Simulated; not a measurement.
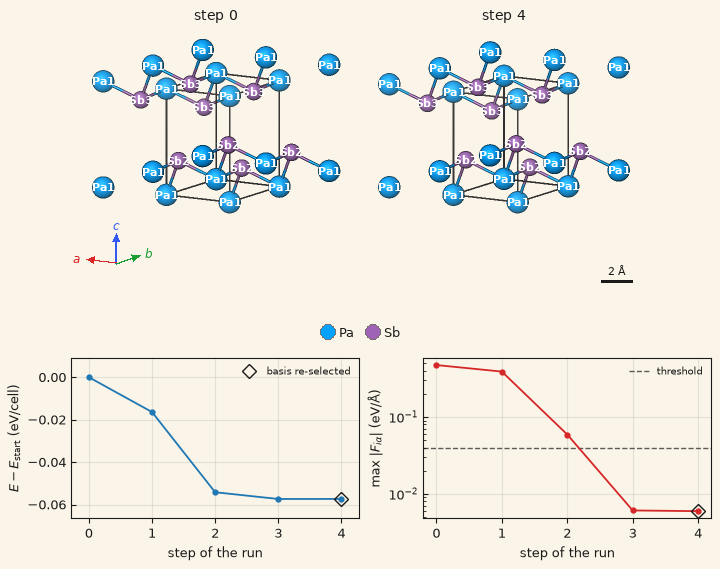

First and last geometry of a relaxation of a crystal of PaSb2 (built on the CdI2 type) (coarse preliminary run), with the history of the run. Style: ball-and-stick. Shown: the cell of the calculation, repeated 2 × 2 × 1 with one cell outlined, from a free direction.

Case: volume 42.023 Å^3/atom.

All numbers below come from an electronic-structure code, DFT PBEsol, scalar-relativistic, plane waves, PAW.

Input file:
```yaml
crystal:
  lattice:
    - [4.404219168, 0.0, 0.0]
    - [-2.202109584, 3.8141656834, 0.0]
    - [0.0, 0.0, 7.5048703147]
  atoms:
    - { symbol: Pa, position: [0.0, 0.0, 0.0], spin: 0.21 }
    - { symbol: Sb, position: [0.3333333333, 0.6666666667, 0.2004485421] }
    - { symbol: Sb, position: [0.6666666667, 0.3333333333, 0.7995514579] }
basis:
  ecutwfc: 420
  ecutrho_ratio: 4
kpoints:
  mp_grid: { grid: [6, 6, 4] }
hamiltonian:
  xc: pbesol
scf:
  occupations: { method: gaussian, width: 0.05 }
output:
  forces: true
  stress: true
  eigenvalues: true
  populations: true
magnetization:
  spin_polarized: true
relax:
  f_tol: 0.04
  max_steps: 40
  cell: { stress_tol: 0.4, fix: [volume] }
```

What do the curves and the structures tell?

Answer. It converged. The largest moves relative to the cell, 0.088 Å, are those of Sb2 and Sb3. Sb2 goes along +c. Pa stays in place. The drawn cell changes at constant volume: a = b 4.404 → 4.472 Å (+1.5 %), c 7.505 → 7.280 Å (−3.0 %). Some distances before and after: Pa1–Sb2 2.954 → 3.010 Å. The space group stays P-3m1 (No. 164). After 3 accepted moves (4 points after the start) the energy has fallen by 57.3 meV per cell of the calculation. The largest force component goes from 0.47 to 0.006 eV/Å. The pressure goes from 1.82 to −0.91 GPa. The SCF was repeated once at an unchanged geometry on a basis and grid sized afresh for the cell, which shifted the energy by less than 0.05 meV per cell of the calculation at most. The program noted that the starting moments weren't kept.

Cost: a run of the PBEsol fixed-volume relaxation behind this (3 atoms in its input) took 16 s of wall time on 4 threads of Arm Neoverse V2, with a peak memory of 0.61 GiB. Command: `dft run input.yaml --threads 4 --pin off --max-ram 4096MiB --backend cpu --events-out ev --progress --plain --runs-dir out`. The host was shared with other jobs. The program was a development build.
